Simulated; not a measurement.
# 6 H2O + 1 SO2 in a periodic box: molecular dynamics, part 2 of 3

The plan is to see how the packed molecules move, order and perhaps react. The start is relaxed first. Runs: 300 steps of 0.5 fs under a Langevin thermostat at 700 K; 400 steps of 0.75 fs under a Nosé-Hoover thermostat at 700 K. The molecules were packed at random to 1.407 g/cm³.

DFT PBE+D3(BJ), plane waves, PAW, scalar-relativistic, no spin polarisation. Earlier steps stand in the parts before.

### 6 The trajectory

The trajectory, every 22 steps (energies from step 0); msd is the mean square displacement from the start, the centre of mass held:

```
time (fs)  T (K)  potential energy change (meV/atom)  msd H (Å²)  msd O (Å²)  msd S (Å²)
      0.0    667                                 0.0       0.000       0.000       0.000
     11.0    336                                39.6       0.078       0.009       0.002
     22.0    408                                47.3       0.110       0.022       0.003
     33.0    489                                53.8       0.110       0.039       0.013
     44.0    486                                62.9       0.161       0.052       0.033
     55.0    574                                67.5       0.186       0.061       0.045
     66.0    510                                84.0       0.316       0.072       0.043
     77.0    730                                53.9       0.594       0.086       0.049
     88.0    772                                57.3       0.831       0.118       0.029
     99.0    751                                57.1       0.933       0.162       0.046
    110.0    717                                71.2       0.820       0.220       0.078
    121.0    606                                66.1       0.804       0.277       0.112
    132.0    561                                70.7       1.020       0.294       0.174
    143.0    635                                66.1       1.352       0.314       0.195
    150.0    780                                61.4       1.430       0.337       0.207
```

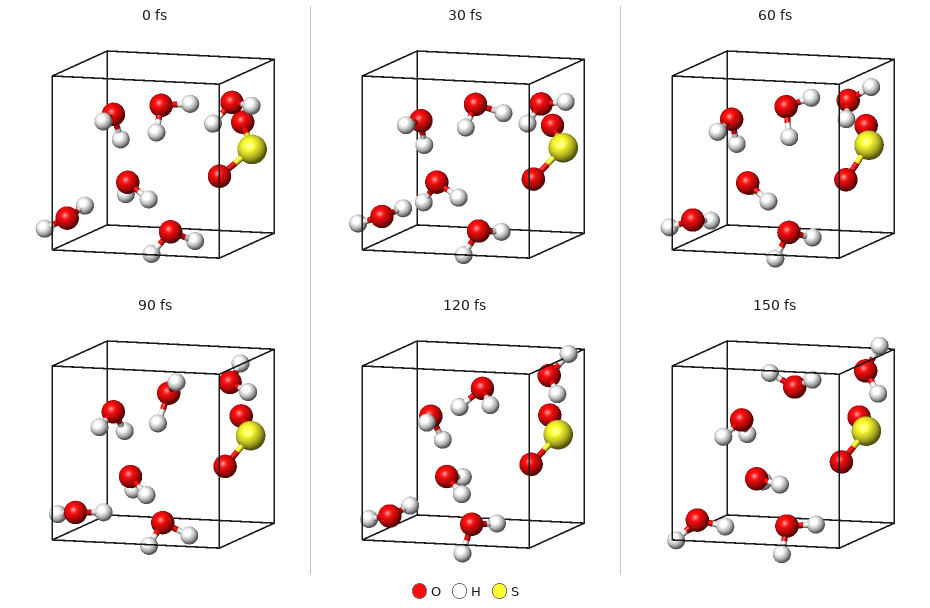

Six frames of the run, seen slightly off an axis. Each atom of the cell is drawn once. Atoms are followed across the cell's faces. Sticks are the contacts of the first frame, kept unless stretched by 40 %.

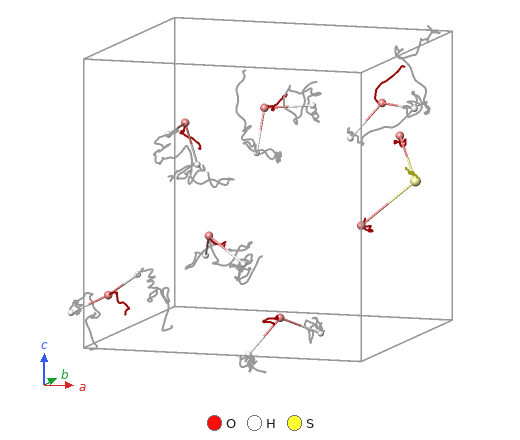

The track of every atom over the whole run, drawn from its starting place (pale balls).

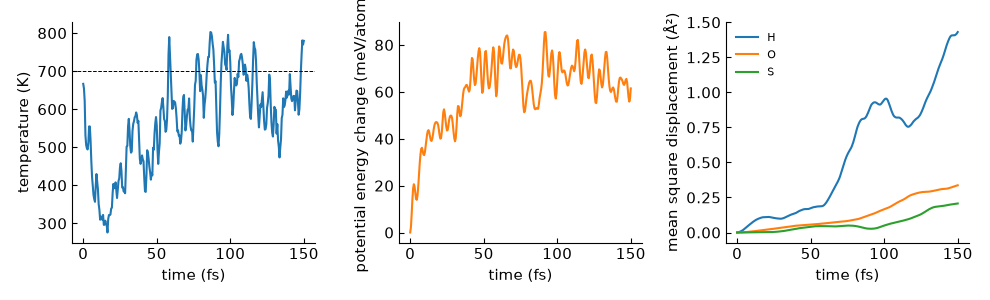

Traces against time; each panel has its own scale. The dashed line is the set temperature.

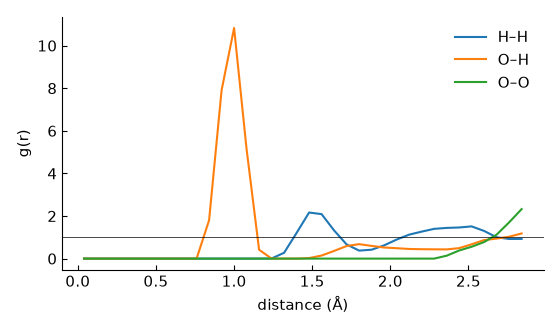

Pair distribution functions over the second half of the run, in bins of 0.08 Å, lightly smoothed, out to 2.9 Å.

First peaks of g(r) (not always the tallest), and, where a minimum follows, the mean number of second-named atoms round a first-named one up to the next minimum:

| pair | peak (Å) | height | minimum (Å) | neighbours |
| --- | --- | --- | --- | --- |
| H–H | 1.48 | 2.2 | 1.80 | 1.0 |
| O–H | 1.00 | 10.8 | 1.24 | 1.5 |

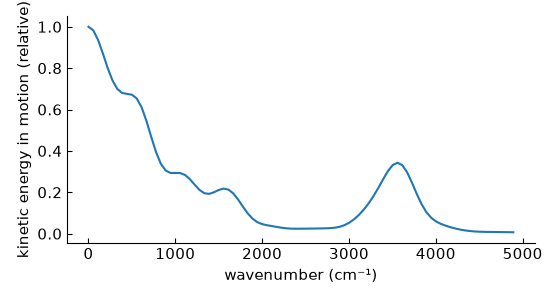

Power spectrum of the mass-weighted velocities; a run of 150 fs resolves no finer than about 440 cm⁻¹.

### 7 Positions and forces

Positions (Å) and forces (eV/Å):

```xyz
21
Lattice="5.879 0.000 0.000 0.000 5.879 0.000 0.000 0.000 5.879" Properties=species:S:1:pos:R:3:forces:R:3 pbc="T T T" time_fs=30.0 T=504 dE=0.8426
O     4.848    3.920    4.473   -0.190   -0.233    0.089
H     5.781    3.711    4.617    0.649   -0.074    0.090
H     4.619    3.157    3.906   -0.293   -0.075   -0.024
O     0.201    1.019    0.864   -1.599    1.636   -0.526
H    -0.736    1.320    0.541    1.661   -0.681    0.521
H     0.653    1.909    1.035   -0.430   -1.153   -0.007
O     1.252    3.698    1.690    0.400   -0.380   -0.676
H     2.113    3.415    1.246   -0.526    0.008    0.271
H     0.695    3.997    0.940    0.206    0.239    0.483
O     3.195    2.255    0.337   -0.142    0.338    0.023
H     3.739    3.052    0.220    0.323    0.260   -0.198
H     2.674    2.245   -0.500   -0.087   -0.310   -0.101
O     2.052   -0.473    4.112    1.274    1.450    0.961
H     1.905   -1.069    3.405   -0.461   -1.290   -1.609
H     2.874    0.017    3.780   -1.220   -0.303    0.726
O     1.220    2.091    3.995   -0.233   -0.062    0.797
H     1.202    2.504    3.113   -0.064   -0.422   -0.198
H     1.016    1.110    3.975    0.628    1.012   -0.202
S     5.034    5.723    2.741   -1.224    0.707   -1.121
O     4.231    4.968    1.751    0.733    0.144    0.776
O     4.275    6.884    3.291    0.593   -0.810   -0.077
21
Lattice="5.879 0.000 0.000 0.000 5.879 0.000 0.000 0.000 5.879" Properties=species:S:1:pos:R:3:forces:R:3 pbc="T T T" time_fs=60.0 T=643 dE=1.5770
O     4.759    3.880    4.590   -0.327   -1.399   -0.333
H     5.575    3.856    5.085    1.158    0.705    0.738
H     4.967    3.041    4.088   -0.518    0.552   -0.116
O     0.258    0.933    0.761   -1.233   -3.166    0.304
H    -0.627    1.139    0.443   -1.045   -0.374   -0.147
H     0.629    1.754    0.637    2.240    3.356   -0.185
O     1.268    3.740    1.660    1.363   -0.298   -0.959
H     2.092    3.447    1.113   -1.154    0.275    0.689
H     1.050    4.657    1.405    0.104   -0.171   -0.247
O     3.219    2.221    0.296   -0.344    0.333   -0.897
H     3.802    2.974    0.043    0.113    0.017    0.114
H     2.773    2.122   -0.594   -0.099   -0.085    0.655
O     2.154   -0.720    4.074   -2.757   -2.295   -3.344
H     2.355   -0.995    3.093   -0.625    0.441    2.382
H     2.888   -0.258    4.343    2.878    1.956    1.206
O     1.161    2.342    4.007   -0.588   -3.840   -0.188
H     1.220    2.714    3.122    0.216    1.056   -0.755
H     1.002    1.336    3.719    0.577    2.554    1.300
S     4.906    5.663    2.830    1.000    1.912    0.597
O     4.360    4.845    1.754   -0.890    0.677    0.156
O     4.365    7.000    3.273   -0.071   -2.205   -0.969
21
Lattice="5.879 0.000 0.000 0.000 5.879 0.000 0.000 0.000 5.879" Properties=species:S:1:pos:R:3:forces:R:3 pbc="T T T" time_fs=90.0 T=674 dE=1.4300
O     4.897    3.660    4.899   -0.687   -0.831   -0.345
H     5.003    4.460    5.430    0.884   -0.252    0.284
H     5.712    3.109    4.692    0.160    0.935    0.020
O     0.404    0.784    0.706    1.307   -1.242    0.350
H    -0.379    1.289    0.541   -0.718    1.082   -0.264
H     1.203    1.353    0.667   -0.743    0.075    0.009
O     1.341    3.824    1.528    1.946   -1.996   -0.181
H     2.098    3.223    1.022   -1.663    1.565    0.914
H     1.184    4.587    0.973   -0.093    0.639   -0.531
O     3.010    2.190    0.283    0.257   -1.533   -0.827
H     3.845    2.488   -0.155    0.098    1.086    0.164
H     2.745    1.534   -0.421   -0.287    0.646    0.425
O     2.259   -0.762    4.203   -0.376   -1.062   -1.703
H     1.991   -1.098    3.218    1.138    0.528    2.871
H     2.766   -1.472    4.696   -0.765    0.513   -1.258
O     1.223    2.337    3.924   -0.209    0.116    0.660
H     1.424    2.947    3.195   -0.176    0.017   -0.412
H     1.013    1.492    3.514   -0.009   -0.291   -0.189
S     4.930    5.760    2.800    0.290    4.448    3.772
O     4.288    4.980    1.844   -1.904   -2.482   -3.133
O     4.191    6.998    3.254    1.551   -1.961   -0.627
21
Lattice="5.879 0.000 0.000 0.000 5.879 0.000 0.000 0.000 5.879" Properties=species:S:1:pos:R:3:forces:R:3 pbc="T T T" time_fs=120.0 T=583 dE=1.5343
O     5.191    3.745    5.133    1.131    0.065    2.497
H     5.883    3.717    5.900   -1.375    0.992   -0.851
H     5.683    3.109    4.620    0.343   -0.817   -1.558
O     0.598    0.648    0.613   -1.489    2.497    0.184
H    -0.279    1.107    0.407    0.619   -1.333   -0.092
H     1.030    1.514    0.861    0.606   -1.023   -0.160
O     1.522    3.950    1.518    0.199   -0.853   -0.182
H     2.228    3.409    1.032   -0.840    0.296    0.096
H     1.782    4.868    1.378   -0.008    0.323   -0.262
O     2.983    2.165    0.232   -0.468   -0.287   -1.509
H     3.629    2.894    0.182    0.755    0.043   -0.459
H     2.686    2.079   -0.758    0.509    0.381    2.020
O     2.433   -0.889    4.390   -0.298   -1.649   -2.403
H     1.653   -0.979    3.736    1.019    0.470    1.482
H     2.961   -1.656    3.960   -0.656    1.531    1.341
O     1.430    2.512    3.759   -0.640    1.123    1.039
H     1.725    2.893    2.924   -0.112    0.675   -0.857
H     1.588    1.603    3.679    0.297   -2.612   -0.318
S     4.808    5.871    2.813    0.344    2.342    1.715
O     4.141    4.999    1.904   -0.784   -1.008   -1.130
O     4.109    7.101    3.261    0.847   -1.154   -0.595
21
Lattice="5.879 0.000 0.000 0.000 5.879 0.000 0.000 0.000 5.879" Properties=species:S:1:pos:R:3:forces:R:3 pbc="T T T" time_fs=150.0 T=780 dE=1.2904
O     5.399    3.805    5.295    0.013    0.348    0.607
H     5.899    3.762    6.169    0.072   -0.174   -1.027
H     5.973    3.397    4.607    0.077   -0.464    0.422
O     0.513    0.645    0.473   -1.124   -0.405    1.696
H    -0.112    0.284   -0.187    1.009    0.259   -0.282
H     1.405    0.923    0.256    0.287    0.332   -1.146
O     1.498    3.998    1.435   -1.097    0.484    0.348
H     2.415    3.707    1.322    0.062   -0.026   -0.497
H     1.415    4.953    1.205    0.249   -0.278    0.327
O     3.119    2.301    0.159    0.331   -0.223    0.725
H     3.999    2.731    0.187    0.072   -0.239   -0.260
H     3.041    2.003   -0.755   -0.187    0.108   -0.663
O     2.510   -0.886    4.442   -1.093    2.039   -1.813
H     1.709   -1.104    4.910   -0.156   -0.598    0.720
H     3.271   -1.300    4.782    1.272   -1.455    1.351
O     1.518    2.334    3.663   -0.908   -3.027    1.680
H     1.481    3.053    3.079    0.011    1.986   -2.187
H     1.131    1.544    3.189    0.625    1.218    0.418
S     4.741    5.876    2.928    0.270    1.811    0.914
O     4.161    4.973    1.988   -0.454   -1.033   -1.156
O     4.069    7.147    3.192    0.669   -0.662   -0.176
```

Reading of run 1. Against a set 700 K the second half averages 655 K with a spread of 75 K (in equilibrium 21 atoms would scatter by about 125 K, over a far longer run). Over the second half H atoms stand 1.0 Å (root mean square) from where they began, and the farthest move is 1.8 Å.

### 8 Run 2

400 steps of 0.75 fs under a Nosé-Hoover thermostat at 700 K, starting from the last frame of an earlier run, with new velocities.

Contents of input.yaml:

```yaml
accuracy: low
crystal:
  lattice:
    - [5.87906, 0.0, 0.0]
    - [0.0, 5.87906, 0.0]
    - [0.0, 0.0, 5.87906]
  atoms:
    - { symbol: O, position: [0.91838107, 0.64722941, 0.90059168] }
    - { symbol: H, position: [1.00348461, 0.63994871, 1.04936921] }
    - { symbol: H, position: [1.01599423, 0.5778137, 0.78364665] }
    - { symbol: O, position: [0.08726437, 0.10969142, 0.08044169] }
    - { symbol: H, position: [-0.01900926, 0.04835785, -0.0317585] }
    - { symbol: H, position: [0.23904724, 0.15708803, 0.04354612] }
    - { symbol: O, position: [0.25482199, 0.68013292, 0.24415616] }
    - { symbol: H, position: [0.41077595, 0.63051902, 0.22479739] }
    - { symbol: H, position: [0.24072605, 0.84254253, 0.20502334] }
    - { symbol: O, position: [0.53059466, 0.3913354, 0.02703963] }
    - { symbol: H, position: [0.68024066, 0.46456529, 0.03181083] }
    - { symbol: H, position: [0.51720168, 0.34069232, -0.12837067] }
    - { symbol: O, position: [0.42698873, -0.15072806, 0.75553877] }
    - { symbol: H, position: [0.29062179, -0.18781266, 0.83510466] }
    - { symbol: H, position: [0.55642074, -0.22112198, 0.81344246] }
    - { symbol: O, position: [0.25828096, 0.3969875, 0.62312054] }
    - { symbol: H, position: [0.25193247, 0.5193572, 0.52370504] }
    - { symbol: H, position: [0.19237601, 0.26261052, 0.54240614] }
    - { symbol: S, position: [0.80641646, 0.99943557, 0.49804053] }
    - { symbol: O, position: [0.7078093, 0.84580278, 0.33819642] }
    - { symbol: O, position: [0.69214699, 1.21570408, 0.54293416] }
basis:
  ecutwfc: 420.0
kpoints:
  mp_grid: { grid: [1, 1, 1] }
hamiltonian:
  xc: pbe
  dispersion: d3bj
scf:
  occupations: { method: fermi_dirac, width: 0.02 }
  lower_state_search: "off"
md:
  timestep: 0.75
  n_steps: 400
  ensemble: nvt_nose_hoover
  temperature: 700.0
  initial_velocities: maxwell_boltzmann
  seed: 103179
  nose_hoover: { tau: 100.0, chain_length: 3 }
```

On the command line:

```console
dft run input.yaml --threads 1 --pin off --max-ram 3072MiB --backend cpu --events-out ev --progress --plain --runs-dir out
```

Output (excerpt; [...] marks lines left out):

```text
Warning: md: disabling space-group detection — thermal motion breaks the input geometry's symmetry, so no spatial operation reduces the k-mesh or symmetrises the density; time reversal is kept, so that k and −k are solved as one point where they differ and the mesh holds both, and exact [...]
Warning: RAYON_NUM_THREADS=1 ignored (pool sized by the plan → 1); use --threads N
[...]
Pseudopotentials: kind: paw
Pseudopotential: O, paw, valence charge 6, recommended cutoff 420 eV (normal), O.paw
Pseudopotential: H, paw, valence charge 1, recommended cutoff 420 eV (normal), H.paw
[...]
md step     8: t =     6.00 fs  T =   664.3 K  F+E_penalty+E_count = -5632.22051069 eV  E_kin = 1.717287 eV  conserved = -5630.50381275 eV  (6 SCF iters, 3 dispersion substeps)
[...]
md step    12: t =     9.00 fs  T =   752.6 K  F+E_penalty+E_count = -5632.45581880 eV  E_kin = 1.945716 eV  conserved = -5630.51136576 eV  (6 SCF iters, 3 dispersion substeps)
[...]
md step    15: t =    11.25 fs  T =   649.9 K  F+E_penalty+E_count = -5632.18007884 eV  E_kin = 1.680181 eV  conserved = -5630.50156633 eV  (7 SCF iters, 3 dispersion substeps)
md step    16: t =    12.00 fs  T =   647.6 K  F+E_penalty+E_count = -5632.17433299 eV  E_kin = 1.674305 eV  conserved = -5630.50183325 eV  (6 SCF iters, 3 dispersion substeps)
```

### 9 The output, continued: dynamics from the last frame of the run before

Output, continued (excerpt; [...] marks lines left out):

```text
md step    17: t =    12.75 fs  T =   676.9 K  F+E_penalty+E_count = -5632.25629628 eV  E_kin = 1.749938 eV  conserved = -5630.50831654 eV  (7 SCF iters, 3 dispersion substeps)
[...]
md step    30: t =    22.50 fs  T =   725.1 K  F+E_penalty+E_count = -5632.38666500 eV  E_kin = 1.874657 eV  conserved = -5630.51489983 eV  (9 SCF iters, 3 dispersion substeps)
[...]
  atom   4  O     -0.74595770    -1.91116501     1.02731110
  atom   5  H      1.22824781     1.45669095    -0.36936088
  atom   6  H     -0.44211319     0.55857902    -2.18522079
  atom   7  O      2.24016111     1.01050749    -0.16972779
  atom   8  H     -0.78757992    -0.70393781     1.09299754
[...]
--- MD trajectory: 400 steps, t = 0.0 → 300.0 fs ---
  final state: T = 784.8 K   F+E_penalty+E_count = -5631.28220281 eV   E_kin = 2.028900 eV
  conserved energy: peak-to-peak 3.797e-2 eV (1.808e-3 eV/atom) over 300.0 fs
```

It took 7.7 min on 1 thread of Intel Xeon Platinum 8259CL at 2.50GHz (Skylake/Cascade Lake), shared host; peak memory 0.38 GiB.

### 10 The trajectory

The trajectory, every 21 steps (energies from step 0); msd is the mean square displacement from the start, the centre of mass held:

| time (fs) | T (K) | potential energy change (meV/atom) | conserved energy change (meV/atom) | msd H (Å²) | msd O (Å²) | msd S (Å²) |
| --- | --- | --- | --- | --- | --- | --- |
| 0.0 | 700 | 0.0 | 0.00 | 0.000 | 0.000 | 0.000 |
| 15.8 | 730 | -3.0 | 0.50 | 0.249 | 0.019 | 0.006 |
| 31.5 | 629 | 8.8 | -0.05 | 0.657 | 0.076 | 0.027 |
| 47.2 | 774 | -8.9 | 0.03 | 0.770 | 0.170 | 0.051 |
| 63.0 | 655 | 6.1 | 0.24 | 1.181 | 0.264 | 0.061 |
| 78.8 | 676 | 3.7 | -0.17 | 1.504 | 0.349 | 0.062 |
| 94.5 | 640 | 9.9 | 0.50 | 1.586 | 0.400 | 0.052 |
| 110.2 | 800 | -8.2 | -0.08 | 1.464 | 0.400 | 0.052 |
| 126.0 | 658 | 12.1 | 0.21 | 1.504 | 0.373 | 0.058 |
| 141.8 | 643 | 17.8 | 0.37 | 1.406 | 0.368 | 0.096 |
| 157.5 | 634 | 22.8 | 0.15 | 1.047 | 0.369 | 0.109 |
| 173.2 | 634 | 29.8 | 0.64 | 1.043 | 0.332 | 0.079 |
| 189.0 | 878 | 8.0 | 0.20 | 1.234 | 0.300 | 0.053 |
| 204.8 | 800 | 27.2 | 0.92 | 1.561 | 0.297 | 0.050 |
| 220.5 | 790 | 35.3 | 0.26 | 1.968 | 0.302 | 0.066 |
| 236.2 | 792 | 41.3 | 0.90 | 2.282 | 0.313 | 0.100 |
| 252.0 | 958 | 25.8 | 0.86 | 2.539 | 0.347 | 0.109 |
| 267.8 | 986 | 23.5 | 0.07 | 2.833 | 0.398 | 0.197 |
| 283.5 | 468 | 88.7 | 1.11 | 2.911 | 0.439 | 0.311 |
| 299.2 | 819 | 44.8 | -0.17 | 3.201 | 0.434 | 0.379 |
| 300.0 | 785 | 49.5 | 0.24 | 3.217 | 0.433 | 0.378 |

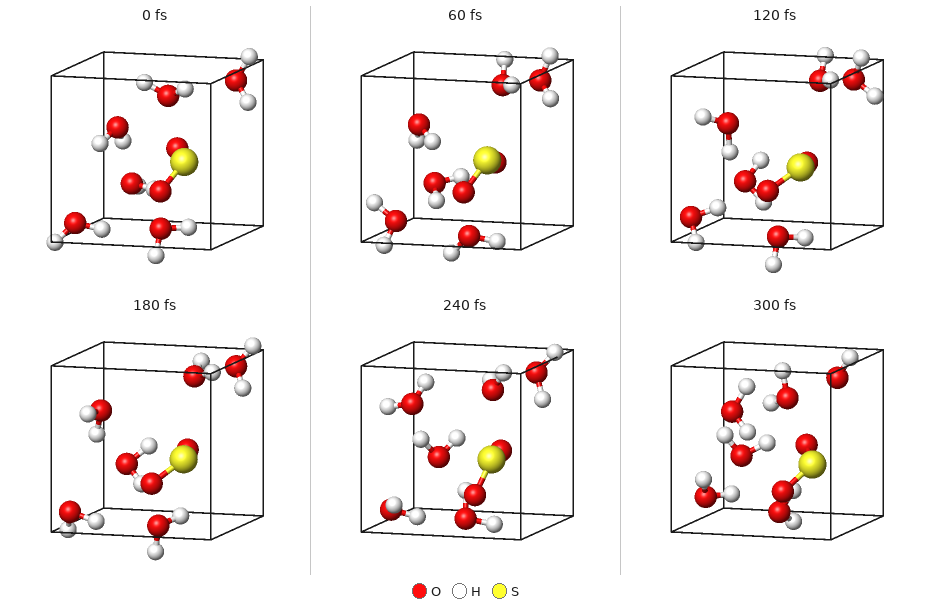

The system at six times, viewed slightly off an axis. Each atom of the cell is drawn once. Atoms are followed across the cell's faces. Sticks are the contacts of the first frame, kept unless stretched by 40 %.

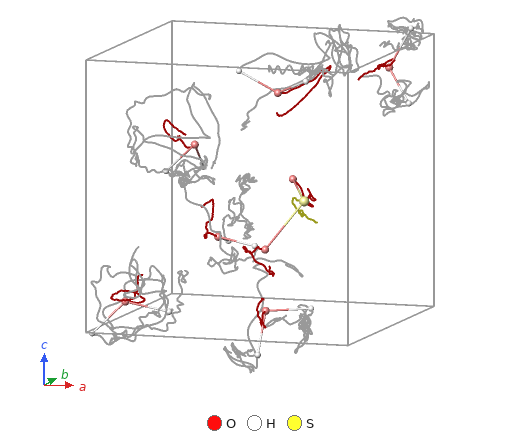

The track of every atom over the whole run, drawn from its starting place (pale balls).

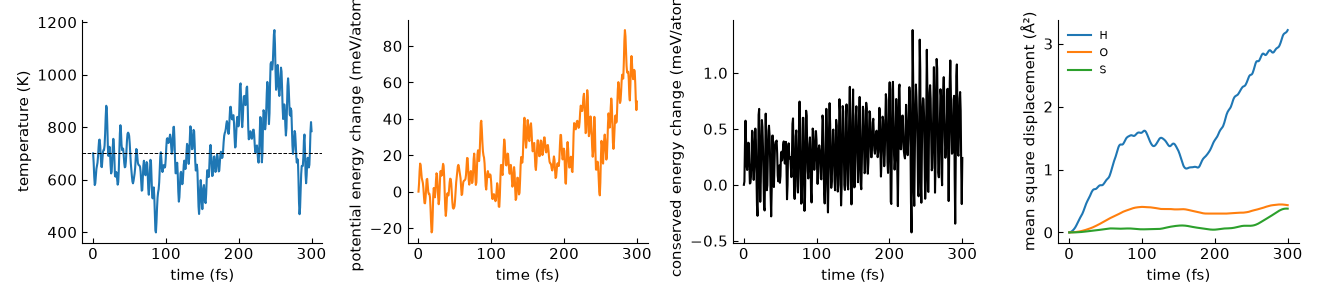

Time series of the run, each on its own scale. The dashed line is the set temperature.

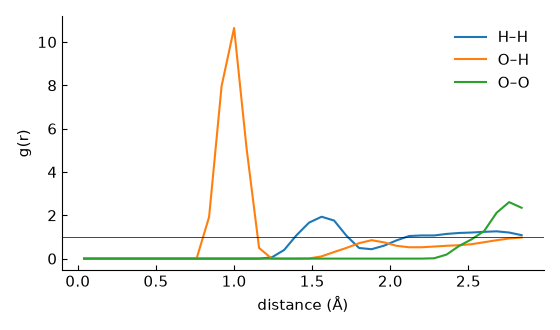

Pair distribution functions over the second half of the run, in bins of 0.08 Å, lightly smoothed, out to 2.9 Å.

First peaks of g(r) (not always the tallest), and, where a minimum follows, the mean number of second-named atoms round a first-named one up to the next minimum:

| pair | peak (Å) | height | minimum (Å) | neighbours |
| --- | --- | --- | --- | --- |
| H–H | 1.56 | 1.9 | 1.88 | 1.2 |
| O–H | 1.00 | 10.6 | 1.32 | 1.5 |

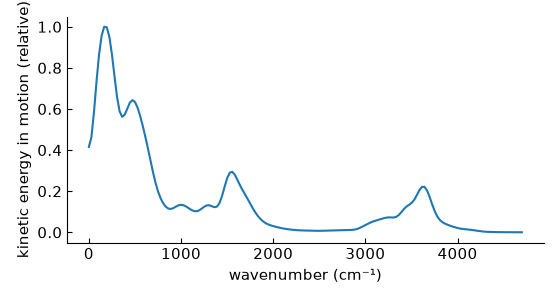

Power spectrum of the mass-weighted velocities; a run of 300 fs resolves no finer than about 220 cm⁻¹.

Maxima of the velocity power spectrum (cm⁻¹, relative height; resolution about 220 cm⁻¹): 170 (100), 470 (64), 1560 (29).

[end of part 2 of 3]
